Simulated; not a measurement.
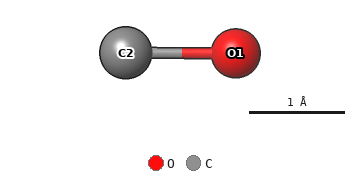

Fig. 1: The starting structure (ball-and-stick view, seen at a tilt; atoms are numbered from 1 in the order of the input). Bond lengths as drawn: C–O 1.16 Å.

# Geometry relaxation, with input and output: CO

System: CO.
Method: wB97X-V/def2-SVP, RKS.

Figures and captions count atoms from 1; the log counts them from 0 in places.

## Log
```
The last accepted step is kept in runs//last_step.txt (removed where the run ends without a failure and the disk answers)
Functional definition: wB97X-V
  name "wB97X-V"
  parameter omega = 0.3/bohr
  parameter cx = 0.167
  parameter cx1 = 0.603
  parameter cx2 = 1.194
  parameter css0 = 0.556
  parameter css1 = -0.257
  parameter cos0 = 1.219
  parameter cos1 = -1.850
  parameter b = 6.0
  parameter c = 0.01
  exchange = spin_sum(e_x_unif_sr(omega)*poly(b97_u_x, 1 - cx, cx1, cx2)) + cx*exact_x_sr(omega) + exact_x_lr(omega)
  correlation = spin_sum(e_c_pw_same_spin*poly(b97_u_same, css0, css1))
      + integral(e_c_pw_opposite_spin*poly(b97_u_opposite, cos0, cos1)) + vv10(b, c)
303 factors; integrals over basis functions are off by at most 1.9e-4 eV
76 factors; integrals over basis functions are off by at most 2.4e-6 eV
mean field evaluation 1: about -3078.5933 eV, gradient 2.8e1 eV
mean field evaluation 2: about -3076.7822 eV, gradient 4.4e1 eV
mean field evaluation 4: about -3079.9865 eV, gradient 3.9e-1 eV
mean field evaluation 8: about -3079.9884 eV, gradient 1.3e-3 eV
mean field -3079.98838942 eV, -113.1874856202 hartree, gradient 1.5e-5 eV, S^2 0.000000; 0 other end points of the search recorded, 0 dependent functions left out
the calculation of the forces begins
reference -3079.98838874 eV, -113.1874855952 hartree; 7, 7 occupied and 21, 21 virtual orbitals, 303 factors
relax step   1: F+E_penalty+E_count = -3079.98838942 eV  Δ(F+E_penalty+E_count) = +0.000e0 eV  max|allowed force component| = 3.315e0 eV/Å  Δτ_max = 0.0000 Å  (23 SCF iters, accepted)
these checks for a lower state are left out or cut short: starts, cluster_reference, orbital_swaps, neighbouring_geometries, increment
303 factors; integrals over basis functions are off by at most 1.5e-4 eV
76 factors; integrals over basis functions are off by at most 2.3e-6 eV
mean field evaluation 16: about -3080.0601 eV, gradient 2.3e-2 eV
mean field -3080.06008252 eV, -113.1901202931 hartree, gradient 1.7e-5 eV, S^2 0.000000; 0 other end points of the search recorded, 0 dependent functions left out
the calculation of the forces begins
reference -3080.06008184 eV, -113.1901202681 hartree; 7, 7 occupied and 21, 21 virtual orbitals, 303 factors
relax step   2: F+E_penalty+E_count = -3080.06008252 eV  Δ(F+E_penalty+E_count) = -7.169e-2 eV  max|allowed force component| = 1.125e-1 eV/Å  Δτ_max = 0.0177 Å  (22 SCF iters, accepted)
these checks for a lower state are left out or cut short: starts, cluster_reference, orbital_swaps, neighbouring_geometries, increment
303 factors; integrals over basis functions are off by at most 1.5e-4 eV
76 factors; integrals over basis functions are off by at most 2.3e-6 eV
mean field -3080.06015248 eV, -113.1901228639 hartree, gradient 5.7e-5 eV, S^2 0.000000; 0 other end points of the search recorded, 0 dependent functions left out
the calculation of the forces begins
reference -3080.06015180 eV, -113.1901228389 hartree; 7, 7 occupied and 21, 21 virtual orbitals, 303 factors
relax step   3: F+E_penalty+E_count = -3080.06015248 eV  Δ(F+E_penalty+E_count) = -6.996e-5 eV  max|allowed force component| = 8.927e-3 eV/Å  Δτ_max = 0.0006 Å  (17 SCF iters, accepted)
303 factors; integrals over basis functions are off by at most 1.5e-4 eV
76 factors; integrals over basis functions are off by at most 2.3e-6 eV
mean field evaluation 32: about -3080.0601 eV, gradient 4.4e-2 eV
```

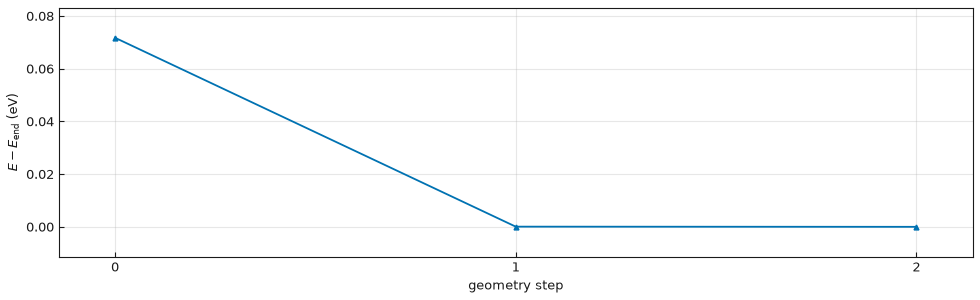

Fig. 2: Progress of the relaxation, step by step (the first geometry is step 0 here and step 1 in the log).

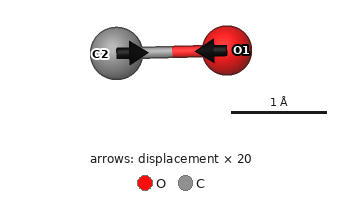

Fig. 3: The starting structure with the displacements as black arrows, magnified 20 times (ball-and-stick view, seen at a tilt). The two geometries are laid on each other by the best rigid fit. Over 2 geometry steps the energy falls by 0.072 eV. The largest force component goes from 3.3 to 0.0089 eV/Å. The largest moves after the best rigid fit, 0.017 Å, are those of O1 and C2. Largest moves by element: O 0.017 Å, C 0.017 Å. Distances before and after: O1–C2 1.165 → 1.130 Å. (Atoms are counted from 1 in the order of the input.)

```
mean field -3080.06015248 eV, -113.1901228639 hartree, gradient 5.7e-5 eV, S^2 0.000000; 1 other end points of the search recorded, 0 dependent functions left out
the calculation of the forces begins
reference -3080.06015180 eV, -113.1901228389 hartree; 7, 7 occupied and 21, 21 virtual orbitals, 303 factors
Total energy: -3080.06015180 eV, -113.1901228389 hartree
Atom 0 at    -0.220223    -2.855113    -0.922052 Å, force     0.000929     0.008927     0.006008 eV/Å
Atom 1 at    -0.122977    -1.920987    -0.293348 Å, force    -0.000929    -0.008927    -0.006008 eV/Å
Dipole moment:    -0.003321    -0.031903    -0.021472 e Å
```

## Trajectory as extended XYZ (Å, eV, eV/Å), 3 frames, from step=1 to step=3
```
2
Properties=species:S:1:pos:R:3:forces:R:3 step=1 energy=-3079.98839
O    -0.2217   -2.8693   -0.9316    0.3451   3.3152   2.2312
C    -0.1215   -1.9068   -0.2838   -0.3451  -3.3152  -2.2312
2
Properties=species:S:1:pos:R:3:forces:R:3 step=2 energy=-3080.06008
O    -0.2202   -2.8547   -0.9217   -0.0117  -0.1125  -0.0757
C    -0.1230   -1.9214   -0.2937    0.0117   0.1125   0.0757
2
Properties=species:S:1:pos:R:3:forces:R:3 step=3 energy=-3080.06015
O    -0.2202   -2.8551   -0.9221    0.0009   0.0089   0.0060
C    -0.1230   -1.9210   -0.2933   -0.0009  -0.0089  -0.0060
```

The run was set up as follows.

## The input
```yaml
basis:
  gaussian:
    orbitals: def2-SVP
crystal:
  periodic: [false, false, false]
  atoms:
    - {symbol: O, position_ang: [-0.221700, -2.869300, -0.931600]}
    - {symbol: C, position_ang: [-0.121500, -1.906800, -0.283800]}
hamiltonian:
  xc: {name: wB97X-V}
relax: {}
```

Launched with:
```bash
dft run molecule.yaml --threads 1 --pin off --max-ram 3480MiB --events-out events.jsonl --progress --plain --runs-dir runs
```

## Key numbers

```csv
quantity,value
outcome,converged
total energy,−113.190123 hartree
basis functions,28
largest force,0.011 eV/Å
SCF solution under orbital rotations,stable
dipole moment,0.19 D
hardware,"1 thread of Arm Neoverse V1, 24 GiB of memory available, shared host"
wall time,3.6 s
peak memory,0.092 GiB
```
